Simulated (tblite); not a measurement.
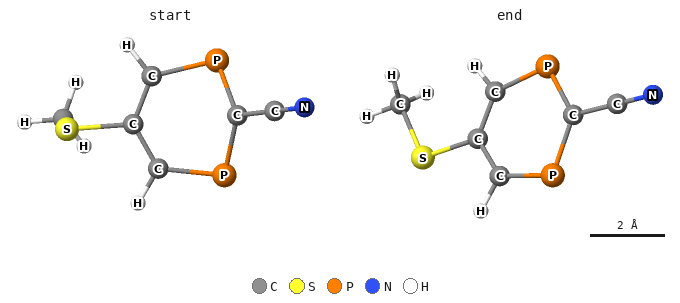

The structure of C$_{6}$H$_{5}$NP$_{2}$S before (left) and after (right) a relaxation, at one scale.

Style: ball-and-stick. Shown at a tilt.

All numbers below come from GFN2-xTB geometry optimisation, gas phase in tblite. 

**What changed between the two?**

The energy falls by 1.402 eV in 150 geometry steps. An H atom moves most after the best rigid fit: 1.46 Å. By element the largest moves are H 1.46 Å, S 1.22 Å, P 1.14 Å, N 0.60 Å, C 0.59 Å. Among the contacts that change: C–P 1.845 → 1.730 Å, C–P 1.830 → 1.723 Å, C–P 1.816 → 1.748 Å, C–S 1.829 → 1.772 Å. Bond angles that change, for instance: P–C–P 120.5° → 130.3°, S–C–C 115.2° → 121.8°, C–S–C 99.2° → 105.7°. Among other motions, torsion angles change about C–S by about 80°, C–P by about 45°, C–P by about 45°.

The GFN2-xTB geometry optimisation behind this (15 atoms in its input) took 2.4 s (wall time) on one thread of Arm Neoverse N1, with a peak memory of 0.18 GiB. The host was shared with other jobs.
